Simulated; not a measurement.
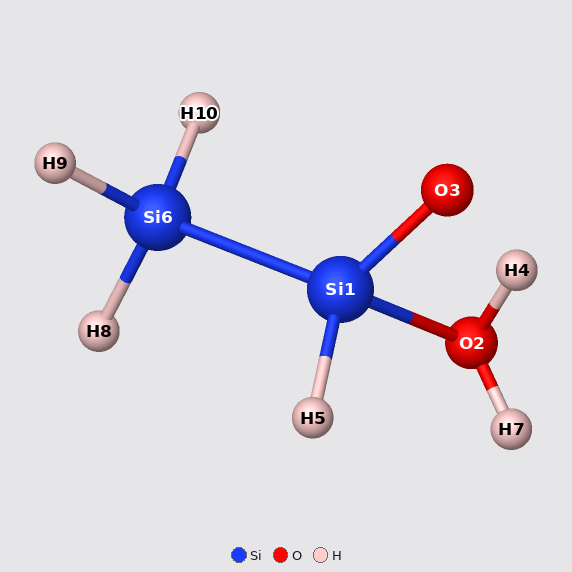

Sticks follow a distance rule. Harmonic vibrations computed with RKS PBE0-D4/def2-TZVP at a stationary point of the same level.

Question: Minimum or transition state?

Answer: A first-order saddle point: one imaginary frequency, 552i cm⁻¹.

Question: List the wavenumbers.

Answer: 24 modes: 552i, 81, 128, 175, 375, 454, 472, 485, 514, 678, 743, 829, 881, 887, 933, 934, 1131, 1433, 2154, 2212, 2225, 2240, 2397, 3824 cm⁻¹.

The PBE0-D4/def2-TZVP vibrational analysis behind this (10 atoms in its input) took 51 s of wall time on 4 threads of Intel Xeon Platinum 8488C. The host was shared, so the time is rough. The program was a development build.
